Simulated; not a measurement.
# AlClF2: one candidate of a structure search, part 3 of 3

Aim: relax a trial structure of AlClF2 and see where it ends.

DFT PBE, scalar-relativistic, plane waves, PAW. Earlier steps stand in the parts before.

**5. Final relaxation**

The end of the coarse run is made exact in the group found at a tolerance of 0.06 Å and reduced to its primitive cell.

File input.yaml:

```yaml
crystal:
  lattice:
    - [4.4725853852, 0.0, 0.0]
    - [-2.2362926926, 3.8733725642, 0.0]
    - [0.0, 0.0, 9.4708913345]
  atoms:
    - { symbol: Al, position: [0.3333333333, 0.6666666667, 0.0] }
    - { symbol: Al, position: [0.6666666667, 0.3333333333, 0.0] }
    - { symbol: Cl, position: [0.0, 0.0, 0.603486091], spin: 0.25 }
    - { symbol: Cl, position: [0.0, 0.0, 0.396513909], spin: 0.25 }
    - { symbol: F, position: [0.3333333333, 0.6666666667, 0.5], spin: 0.72 }
    - { symbol: F, position: [0.6666666667, 0.3333333333, 0.5], spin: 0.72 }
    - { symbol: F, position: [0.0, 0.0, 0.8704407903] }
    - { symbol: F, position: [0.0, 0.0, 0.1295592097] }
basis:
  ecutwfc: 420
kpoints:
  mp_grid: { grid: [12, 12, 4] }
hamiltonian:
  xc: pbe
scf:
  occupations: { method: gaussian, width: 0.1 }
output:
  forces: true
  stress: true
  eigenvalues: true
  populations: true
  write_density: true
  write_potential: true
  elf: true
  volumetric_format: npy
magnetization:
  spin_polarized: true
relax:
  adjacent_minimum: "off"
  f_tol: 0.01
  max_steps: 80
  cell: { stress_tol: 0.05 }
```

Launch:

```console
$ dft run input.yaml --threads 1 --pin off --max-ram 2560MiB --backend cpu --events-out ev --progress --plain --runs-dir out
```

Standard output:

```text
Warning: RAYON_NUM_THREADS=1 ignored (pool sized by the plan → 1); use --threads N
Engine: dft, aarch64-unknown-linux-gnu
Pseudopotentials: kind: paw
Pseudopotential: Al, paw, valence charge 3, recommended cutoff 420 eV (normal), Al.paw
Pseudopotential: Cl, paw, valence charge 7, recommended cutoff 420 eV (normal), Cl.paw
Pseudopotential: F, paw, valence charge 7, recommended cutoff 420 eV (normal), F.paw
Functional definition: PBE
  parameter kappa = 0.804
  parameter beta = 0.06672455060314922
  exchange = pbe_x(kappa = kappa, mu = beta*pi^2/3)
  correlation = pbe_c(beta = beta)
Crystal: 8 atoms, lattice volume = 164.074 Å³
Basis set: ecut = 420 eV, 3277 PW (Γ), exchange–correlation on 60×60×128 points (8 copies of the dense FFT grid, shifted against one another)
Bands: 33, of which v1, the nominal top of the filled ones, is band 24 counted from 1 (23 counted from 0)
Symmetry: 24 space group operations
Space group: P6/mmm (ITA 191), of the structure as read, at distance tolerance 5.5e-5 Å
Magnetic group: BNS 191.233 (UNI 1463), of the structure as read, at distance tolerance 5.5e-5 Å
k-points: 57 of 576
Non-local potential: Al, projectors of the file, l = 0: 2, l = 1: 2, l = 2: 1
Non-local potential: Cl, projectors of the file, l = 0: 2, l = 1: 2, l = 2: 2
Non-local potential: F, projectors of the file, l = 0: 2, l = 1: 2, l = 2: 1
PAW form: soft (Blöchl's): semilocal exchange-correlation on the pseudo side does not see the compensation charge
PAW one-centre angular grid: Al, 110 points (default); XC on 64 Gauss nodes
PAW one-centre angular grid: Cl, 110 points (default); XC on 64 Gauss nodes
PAW one-centre angular grid: F, 110 points (default); XC on 64 Gauss nodes
Starting moments: Σ|m| = 1.94 μB on 4 of 8 sites
Initial wavefunctions: pseudopotential atomic-orbital guess
Functional: x = pbe(κ = 0.804, μ = 0.2195149727645171), c = pbe(β = 0.06672455060314922)
SCF iter   1: F=—  HF=-6458.269828 eV  |F-HF|=—  |Δ(HF+E_count)|=         —  Δρ=2.32e-2 (↑2.02e-2 ↓2.32e-2)  dr2=2.33e0  dr2_m=4.97e-2  M=1.847 μB ∫|m|=1.871 μB  β_m=0.30  ethr=3.10e-3  ⟨swp⟩=7.9  Hψ=19109  notcnv=0  defer=23
preconditioner: auto → Kerker (q_TF=auto, 2.223 Å⁻¹)  [metal: Δε(μ)=0.072 eV  Ē_g=10.938 eV  σ=0.100 eV  W_gap=0.38  n_scr=36 (ndim 8)  ℏωp=20.1 eV  f_vac=0.131  D(μ)=3.16/eV (n_scr^D=22)]
spin=Collinear: Kerker preconditioning applied to the charge; magnetization (m = ρ↑ − ρ↓) channel mixes plain (no charge-response kernel on spin).
SCF iter   2: F=—  HF=-6458.050611 eV  |F-HF|=—  |Δ(HF+E_count)|=   2.19e-1  Δρ=1.36e-2 (↑1.36e-2 ↓1.18e-2)  dr2=1.51e0  dr2_m=4.36e-2  M=1.762 μB ∫|m|=1.788 μB  β_m=0.30  ethr=3.10e-3  ⟨swp⟩=1.6  Hψ=4929  notcnv=0  defer=46
SCF iter   3: F=—  HF=-6457.995104 eV  |F-HF|=—  |Δ(HF+E_count)|=   5.55e-2  Δρ=1.04e-2 (↑1.04e-2 ↓7.87e-3)  dr2=9.14e-1  dr2_m=1.42e-2  M=1.830 μB ∫|m|=1.856 μB  β_m=0.30  ethr=3.10e-3  ⟨swp⟩=1.0  Hψ=3406  notcnv=0  defer=46
SCF iter   4: F=—  HF=-6457.871763 eV  |F-HF|=—  |Δ(HF+E_count)|=   1.23e-1  Δρ=5.13e-3 (↑2.69e-3 ↓5.13e-3)  dr2=2.14e-1  dr2_m=1.17e-2  M=1.910 μB ∫|m|=1.937 μB  β_m=0.30  ethr=1.90e-3  ⟨swp⟩=2.0  Hψ=4260  notcnv=0  defer=216
SCF iter   5: F=—  HF=-6457.864842 eV  |F-HF|=—  |Δ(HF+E_count)|=   6.92e-3  Δρ=4.92e-3 (↑2.49e-3 ↓4.92e-3)  dr2=7.95e-2  dr2_m=7.80e-3  M=1.962 μB ∫|m|=1.993 μB  β_m=1.00  ethr=4.46e-4  ⟨swp⟩=1.2  Hψ=4235  notcnv=0  defer=338
SCF iter   6: F=—  HF=-6457.885134 eV  |F-HF|=—  |Δ(HF+E_count)|=   2.03e-2  Δρ=3.53e-3 (↑2.26e-3 ↓3.53e-3)  dr2=6.59e-2  dr2_m=1.70e-3  M=1.967 μB ∫|m|=2.007 μB  β_m=0.30  ethr=1.66e-4  ⟨swp⟩=2.4  Hψ=6357  notcnv=0  defer=338
SCF iter   7: F=—  HF=-6457.888206 eV  |F-HF|=—  |Δ(HF+E_count)|=   3.07e-3  Δρ=4.69e-3 (↑1.34e-3 ↓4.69e-3)  dr2=4.81e-2  dr2_m=1.10e-2  M=2.055 μB ∫|m|=2.095 μB  β_m=0.30  ethr=1.37e-4  ⟨swp⟩=1.6  Hψ=3921  notcnv=0  defer=332
SCF iter   8: F=—  HF=-6457.886952 eV  |F-HF|=—  |Δ(HF+E_count)|=   1.25e-3  Δρ=1.26e-3 (↑1.05e-3 ↓1.26e-3)  dr2=3.84e-3  dr2_m=1.32e-3  M=2.023 μB ∫|m|=2.065 μB  β_m=1.00  ethr=1.00e-4  ⟨swp⟩=1.2  Hψ=4613  notcnv=0  defer=313
SCF iter   9: F=—  HF=-6457.889327 eV  |F-HF|=—  |Δ(HF+E_count)|=   2.38e-3  Δρ=1.96e-3 (↑2.04e-4 ↓1.96e-3)  dr2=8.60e-3  dr2_m=1.46e-3  M=2.007 μB ∫|m|=2.052 μB  β_m=0.30  ethr=8.01e-6  ⟨swp⟩=2.0  Hψ=5672  notcnv=0  defer=313
SCF iter  10: F=—  HF=-6457.889165 eV  |F-HF|=—  |Δ(HF+E_count)|=   1.62e-4  Δρ=4.71e-4 (↑1.71e-4 ↓4.71e-4)  dr2=8.32e-4  dr2_m=5.45e-5  M=2.016 μB ∫|m|=2.062 μB  β_m=0.30  ethr=8.01e-6  ⟨swp⟩=1.0  Hψ=3444  notcnv=0  defer=313
SCF iter  11: F=—  HF=-6457.889361 eV  |F-HF|=—  |Δ(HF+E_count)|=   1.96e-4  Δρ=2.77e-4 (↑8.88e-5 ↓2.77e-4)  dr2=1.14e-4  dr2_m=3.70e-5  M=2.015 μB ∫|m|=2.061 μB  β_m=0.30  ethr=1.73e-6  ⟨swp⟩=2.0  Hψ=4853  notcnv=0  defer=313
Mixer restart at iter 11: flushing history
spin-set hold released at iteration 11 (site moments contracting): the magnetisation degrees of freedom join the quasi-Newton model from the next iteration; the mixer history was flushed
SCF iter  12: F=—  HF=-6457.889473 eV  |F-HF|=—  |Δ(HF+E_count)|=   1.12e-4  Δρ=1.06e-4 (↑9.21e-5 ↓1.06e-4)  dr2=3.64e-5  dr2_m=9.31e-6  M=2.015 μB ∫|m|=2.061 μB  β_m=0.49  ethr=2.38e-7  ⟨swp⟩=1.5  Hψ=3913  notcnv=0  defer=313
SCF iter  13: F=—  HF=-6457.889898 eV  |F-HF|=—  |Δ(HF+E_count)|=   4.25e-4  Δρ=3.84e-4 (↑4.56e-5 ↓3.84e-4)  dr2=3.65e-4  dr2_m=5.99e-5  M=2.020 μB ∫|m|=2.066 μB  β_m=0.49  ethr=7.58e-8  ⟨swp⟩=2.0  Hψ=5590  notcnv=0  defer=313
SCF iter  14: F=—  HF=-6457.889900 eV  |F-HF|=—  |Δ(HF+E_count)|=   1.82e-6  Δρ=9.45e-5 (↑3.49e-5 ↓9.45e-5)  dr2=4.19e-5  dr2_m=5.23e-6  M=2.018 μB ∫|m|=2.064 μB  β_m=0.65  ethr=7.58e-8  ⟨swp⟩=2.0  Hψ=5364  notcnv=0  defer=313
SCF iter  15: F=—  HF=-6457.889901 eV  |F-HF|=—  |Δ(HF+E_count)|=   5.71e-7  Δρ=2.48e-5 (↑1.10e-5 ↓2.48e-5)  dr2=6.56e-6  dr2_m=1.55e-7  M=2.017 μB ∫|m|=2.064 μB  β_m=0.76  ethr=7.58e-8  ⟨swp⟩=1.0  Hψ=3453  notcnv=0  defer=313
SCF iter  16: F=—  HF=-6457.889901 eV  |F-HF|=—  |Δ(HF+E_count)|=   8.17e-7  Δρ=1.64e-5 (↑1.23e-5 ↓1.64e-5)  dr2=1.03e-6  dr2_m=7.07e-8  M=2.016 μB ∫|m|=2.063 μB  β_m=0.77  ethr=1.37e-8  ⟨swp⟩=1.0  Hψ=3444  notcnv=0  defer=313
SCF iter  17: F=—  HF=-6457.889902 eV  |F-HF|=—  |Δ(HF+E_count)|=   1.94e-7  Δρ=1.36e-5 (↑6.66e-6 ↓1.36e-5)  dr2=5.99e-7  dr2_m=5.76e-8  M=2.016 μB ∫|m|=2.063 μB  β_m=0.73  ethr=2.15e-9  ⟨swp⟩=2.0  Hψ=5719  notcnv=0  defer=313
iter 18 did not close the SCF: its close was put off until two iterations running show no level that it waits for move by more than its bar (scf_convergence_deferred on its scf_iter line)
SCF iter  18: F=-6457.889902 eV  HF=-6457.889902 eV  |F-HF|=2.56e-8  |Δ(HF+E_count)|=   1.98e-8  Δρ=1.98e-6 (↑1.29e-6 ↓1.98e-6)  dr2=4.10e-8  dr2_m=1.09e-9  M=2.016 μB ∫|m|=2.063 μB  β_m=0.85  ethr=2.08e-10  ⟨swp⟩=12.7  Hψ=27149  notcnv=0
iter 19 did not close the SCF: its close was put off until two iterations running show no level that it waits for move by more than its bar (scf_convergence_deferred on its scf_iter line)
SCF iter  19: F=-6457.889902 eV  HF=-6457.889902 eV  |F-HF|=4.99e-9  |Δ(HF+E_count)|=   4.72e-9  Δρ=1.05e-6 (↑4.05e-7 ↓1.05e-6)  dr2=7.48e-9  dr2_m=2.51e-10  M=2.016 μB ∫|m|=2.063 μB  β_m=0.89  ethr=8.54e-11  ⟨swp⟩=5.8  Hψ=18401  notcnv=0
SCF iter  20: F=-6457.889902 eV  HF=-6457.889902 eV  |F-HF|=8.09e-10  |Δ(HF+E_count)|=  7.71e-10  Δρ=4.03e-7 (↑1.22e-7 ↓4.03e-7)  dr2=9.61e-10  dr2_m=4.47e-11  M=2.016 μB ∫|m|=2.063 μB  ethr=1.56e-11  ⟨swp⟩=5.5  Hψ=18383  notcnv=0
SCF 1 converged in 20 iterations: F = -6457.889902 eV  dr2 = 9.61e-10
relax step   1: F+E_penalty+E_count = -6457.88990168 eV  Δ(F+E_penalty+E_count) = +0.000e0 eV  max|allowed force component| = 9.215e-2 eV/Å  Δτ_max = 0.0000 Å  P = +0.068 GPa  Ω = 164.074 Å³  (20 SCF iters, dr2 threshold 1.00e-7 eV, accepted)
[... from here on, the SCF cycles and remarks between the steps are left out ...]
relax step   2: F+E_penalty+E_count = -6457.88944633 eV  Δ(F+E_penalty+E_count) = +4.553e-4 eV  max|allowed force component| = 4.944e-2 eV/Å  Δτ_max = 0.0048 Å  P = -0.017 GPa  Ω = 164.758 Å³  energy of the carried Pulay correction = -1.354e-3 eV  (8 SCF iters, dr2 threshold 5.31e-7 eV, accepted)
relax step   3: F+E_penalty+E_count = -6457.88896847 eV  Δ(F+E_penalty+E_count) = +4.779e-4 eV  max|allowed force component| = 1.821e-2 eV/Å  Δτ_max = 0.0079 Å  P = -0.018 GPa  Ω = 165.176 Å³  energy of the carried Pulay correction = -2.176e-3 eV  (8 SCF iters, dr2 threshold 1.53e-7 eV, accepted)
relax step   4: F+E_penalty+E_count = -6457.88924687 eV  Δ(F+E_penalty+E_count) = -2.784e-4 eV  max|allowed force component| = 5.640e-3 eV/Å  Δτ_max = 0.0028 Å  P = +0.004 GPa  Ω = 165.064 Å³  energy of the carried Pulay correction = -1.956e-3 eV  (8 SCF iters, dr2 threshold 2.07e-8 eV, accepted)
relax step   5: F+E_penalty+E_count = -6457.89144535 eV  Δ(F+E_penalty+E_count) = -2.198e-3 eV  max|allowed force component| = 5.653e-3 eV/Å  Δτ_max = 0.0000 Å  P = +0.032 GPa  Ω = 165.064 Å³  stress off target by 7.07e-2 GPa  SCF on the basis re-selected at this cell (its energy is not comparable with the rows above)  (9 SCF iters)
relax step   6: F+E_penalty+E_count = -6457.89104749 eV  Δ(F+E_penalty+E_count) = +3.979e-4 eV  max|allowed force component| = 3.002e-3 eV/Å  Δτ_max = 0.0011 Å  P = +0.001 GPa  Ω = 165.281 Å³  energy of the carried Pulay correction = -4.441e-4 eV  (8 SCF iters, dr2 threshold 1.25e-8 eV, accepted)
relax step   7: F+E_penalty+E_count = -6457.89146179 eV  Δ(F+E_penalty+E_count) = -4.143e-4 eV  max|allowed force component| = 3.002e-3 eV/Å  Δτ_max = 0.0000 Å  P = +0.003 GPa  Ω = 165.281 Å³  stress off target by 5.46e-3 GPa  SCF on the basis re-selected at this cell (its energy is not comparable with the rows above)  (8 SCF iters)
basis re-selected at this cell: Δ(F+E_penalty+E_count) = -4.143e-4 eV, ΔP = +0.003 GPa vs the last step (what re-selecting the basis moved, of the pressure what is left beyond the Pulay correction that the steps carried, after the strain that the cell walked since its last selection, with what the two solves' SCF thresholds leave and, on support functions, any second-order correction that the steps lacked; it is no measure of the basis error at this ecutwfc). This SCF's stress stands 5.46e-3 GPa from its target on what of the cell is left free (relax.cell.stress_tol is 5.00e-2 GPa) and its largest allowed force component is 3.00e-3 eV/Å (relax.f_tol is 1.00e-2 eV/Å): within both
SCF converged after 8 iterations
Magnetization: 2.0118 μB (25.0059 up, 22.9941 down)
Absolute magnetization: 2.0578 μB (∫|ρ↑−ρ↓|, with the PAW one-centre terms)
Spin contamination: 0.0288 ħ² per cell (⟨S²⟩ above its minimum at these occupations)
Per-site moments (μB) at R_I (Å): [(-0.0004589079180496949, 1.0648368054611126), (-0.00045890791804969886, 1.0648368054611126), (0.223793834774609, 0.8061471846826389), (0.2237938347746091, 0.8061471846826389), (0.6498753458272425, 1.0648368054611126), (0.649875345827242, 1.0648368054611126), (0.0013894996135383802, 1.0158509790678303), (0.0013894996135383761, 1.0158509790678303)]
Free energy (F): -6457.891462 eV
Harris-Foulkes:  -6457.891462 eV  (|F-HF|=3.86e-10)
Internal energy: -6457.868726 eV  (E = F + TS)
E sigma→0 (E₀):  -6457.880094 eV
Entropy (-TS):   -0.022736 eV (-2.842 meV/atom)
Fermi energy:    1.044467 eV
--- Per-component energies (eV) ---
  E_band       = -275.309252
  E_kinetic    = 1168.411866
  E_local      = -4084.579419  (includes V_loc(G=0)·N_el)
  E_nonlocal   = 375.455831
  E_hartree    = 1610.322908
  E_xc         = -601.795456
  E_vxc        = -695.845814  (∫ρ·V_xc dr)
  E_paw        = -3050.168259  (= ΣΔE_a)
  E_vpaw       = -259.406020  (= ΣTr[D̂ρ^β])
  E_aug_tail   = 0.008297  (compensation charges beyond the density's cutoff)
  E_ewald      = -1875.524496
  E_smearing   = -0.022736  (= −TS)
  E_closure    = -0.000000  (closes the sum)
  Σ components = -6457.891462   (vs F -6457.891462, Δ=0.00e0)
--- Forces (eV/Å), atoms counted from 1 ---
  atom   1  Al     0.00000000     0.00000000    -0.00000000
  atom   2  Al     0.00000000    -0.00000000     0.00000000
  atom   3  Cl     0.00000000    -0.00000000    -0.00300152
  atom   4  Cl    -0.00000000     0.00000000     0.00300152
  atom   5  F      0.00000000     0.00000000     0.00000000
  atom   6  F      0.00000000     0.00000000    -0.00000000
  atom   7  F      0.00000000     0.00000000     0.00027754
  atom   8  F      0.00000000    -0.00000000    -0.00027754
  max |Σ_I F_I| component: 4.34e-19 eV/Å
--- Stress (GPa, compression-positive) ---
        0.002512       0.000000      -0.000000
        0.000000       0.002512       0.000000
       -0.000000       0.000000       0.005460
  P = ⅓ Tr σ = 0.0035 GPa (0.035 kbar)
--- Band table (eV; the first three rows and the last of 114) ---
  k-point 0 ↑: bands = ["-20.6617", "-20.3280", "-20.0102", "-19.3283", "-16.2539", "-12.0165", "-5.7234", "-4.8654", "-3.0684", "-3.0684", "-2.5710", "-2.5710", "-1.9944", "-1.9944", "-1.7616", "-1.6699", "-1.6699", "-1.2956", "-1.1212", "-0.6019", "0.2505", "0.2505", "0.4139", "0.4139", "1.3272", "1.5028", "1.5028", "3.7033", "4.1819", "6.9569", "6.9569", "7.2725", "7.8922"]
[... 3 lines left out ...]
--- Relaxed structure (5 steps of the walk, 5 accepted, 2 SCFs on fresh bases) ---
  F+E_penalty+E_count = -6457.89146179 eV   max|allowed force component| = 3.002e-3 eV/Å   (the final SCF, on the basis selected at the relaxed cell)
  cell:  # Å, volume = 165.2812 Å³
    - [4.471155027461779, 5.244832413752461e-35, -3.4747014741110057e-34]
    - [-2.2355775137308895, 3.87213383804041, 2.7593363115583826e-34]
    - [-6.802521487640769e-34, 2.4988854444394665e-34, 9.546701682160439]
  atoms:
    - { symbol: Al, position: [0.33333333333333326, 0.6666666666666666, -1.7171596645862068e-20] }
    - { symbol: Al, position: [0.6666666666666667, 0.33333333333333326, -1.7171596645862296e-20] }
    - { symbol: Cl, position: [9.589342264531057e-34, -3.6255844087034166e-34, 0.6023545236017568] }
    - { symbol: Cl, position: [2.7610807546048713e-34, -1.6366923902146855e-34, 0.397645476398243] }
    - { symbol: F, position: [0.33333333333333326, 0.6666666666666666, 0.49999999999999994] }
    - { symbol: F, position: [0.6666666666666667, 0.33333333333333326, 0.49999999999999994] }
    - { symbol: F, position: [-4.332047507129424e-34, 6.836816313555012e-35, 0.8710199018386457] }
    - { symbol: F, position: [-6.331244940854412e-34, -1.3052103871332301e-34, 0.1289800981613541] }
--- Löwdin populations: 8 sites ---
  site symbol       q [e]    m [muB]
     0     Al      2.3824    -0.0018
     1     Al      2.3824    -0.0018
     2     Cl      6.6185     0.3623
     3     Cl      6.6185     0.3623
     4      F      7.3312     0.6498
     5      F      7.3312     0.6498
     6      F      7.5065     0.0012
     7      F      7.5065     0.0012
  spilling = 0.006728 (of n_electrons = 48.000000)
```

It took 5.1 min on 1 thread of Arm Neoverse V2, shared host; peak memory 0.71 GiB.

Step by step:

| step | E - E(step 1) (eV/cell) | largest force component (eV/Å) | pressure (GPa) | volume (Å³) |
| --- | --- | --- | --- | --- |
| 1 | 0.0000 | 0.0921 | 0.07 | 164.07 |
| 2 | 0.0005 | 0.0494 | -0.02 | 164.76 |
| 3 | 0.0009 | 0.0182 | -0.02 | 165.18 |
| 4 | 0.0007 | 0.0056 | 0.00 | 165.06 |
| 5 | -0.0015 | 0.0057 | 0.03 | 165.06 |
| 6 | -0.0011 | 0.0030 | 0.00 | 165.28 |
| 7 | -0.0016 | 0.0030 | 0.00 | 165.28 |

Step 1 is the start. Steps 5, 7 each repeat the geometry before them on a plane-wave basis chosen anew, so the energy can jump there without any move.

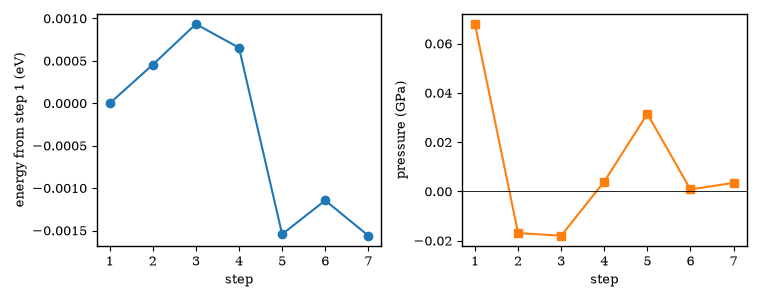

Energy and pressure along the relaxation.

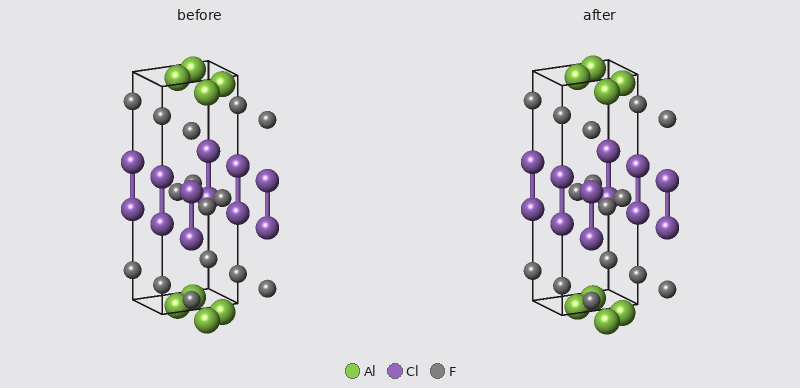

The structure before (left) and after (right) the relaxation, drawn at the same scale. The change is too small to see at this scale.

|  | before | after | change |
| --- | --- | --- | --- |
| a (Å) | 4.473 | 4.471 | 0.0 % |
| b (Å) | 4.473 | 4.471 | 0.0 % |
| c (Å) | 9.471 | 9.547 | +0.8 % |
| volume (Å³/atom) | 20.51 | 20.66 | +0.7 % |
| shortest distance (Å) | 1.960 | 1.954 | -0.3 % |
| space group (0.01 Å) | P6/mmm | P6/mmm | same |

The run keeps the 24 symmetry operations of the start, so it could not have lowered the symmetry.

By site:

| atom | moment in the atom's sphere (μB) | Löwdin electrons |
| --- | --- | --- |
| Al1 | 0.00 | 2.38 |
| Al2 | 0.00 | 2.38 |
| Cl3 | 0.22 | 6.62 |
| Cl4 | 0.22 | 6.62 |
| F5 | 0.65 | 7.33 |
| F6 | 0.65 | 7.33 |
| F7 | 0.00 | 7.51 |
| F8 | 0.00 | 7.51 |

The Löwdin counts miss 0.32 of the 48 electrons, which the atomic orbitals do not span, so they are no charges.

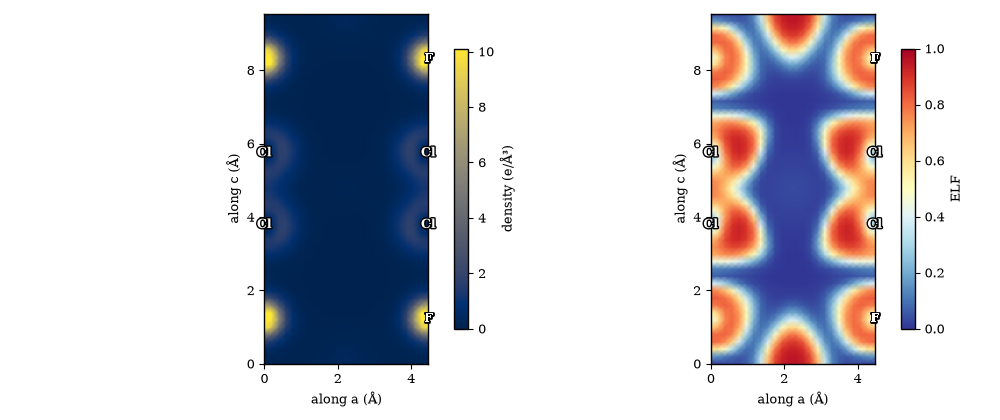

Density (left) and ELF (right) in a lattice plane of the grid's cell (edges 4.47 and 9.55 Å, at 0.000 of the third edge), which holds Cl and F. Only atoms in the plane are labelled; the density scale stops at 10.11 e/Å³. Both are smooth fields of the valence electrons: close to the nuclei they are not physical.

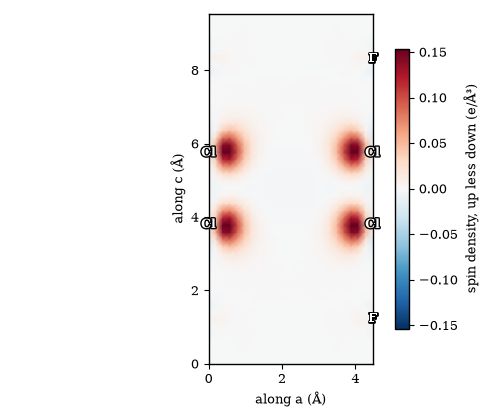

Spin density in a lattice plane of the grid's cell (edges 4.47 and 9.55 Å, at 0.000 of the third edge), which holds Cl and F.

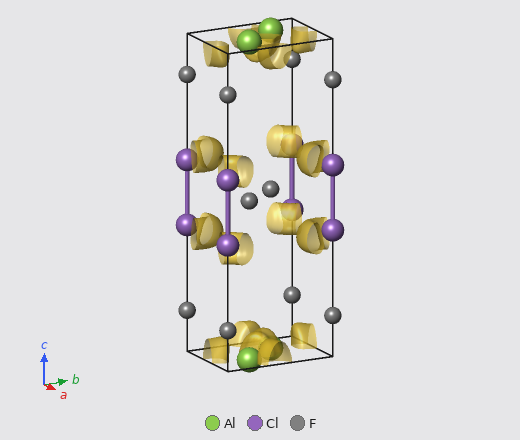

Surface of ELF = 0.85, drawn in one cell.

The highest ELF values outside the cores: 0.97 on the Al–Al line, 1.1 Å from Al; 0.93 beside Cl, off the lines to its neighbours, 0.8 Å from Cl; 0.83 in the shell around F, 0.6 Å from F.

**6. What came out**

This closing draws on all 3 parts. Changes of volume or cell count from the first structure of part 1.

```
                                                              quantity                                                                       value
                                symmetry at the end (tolerance 0.05 Å)                                                space group P6/mmm (No. 191)
                                                     conventional cell  a = 4.471 Å, b = 4.471 Å, c = 9.547 Å, α = 90.00°, β = 90.00°, γ = 120.00°
                                                                volume                                                               20.66 Å³/atom
energy over the elements (uncorrected; H, N, O, F and Cl as molecules)                                                               -0.20 eV/atom
                                                       gap on the mesh                                                                none (metal)
                                                          total moment                                                                2.01 μB/cell
```

In words: The space group P6/mmm (No. 191) is kept, and the volume per atom grows by 23.6 % from the first guess. A negative formation energy is needed for stability but isn't enough; other structures and compounds were not set against it here. No finished test with a distortion of lower symmetry is shown, so the end may be a saddle point. Where forces pass 15 eV/Å atoms stand far too close, the PAW spheres overlap strongly and those numbers are rough. Other magnetic orders were not searched.
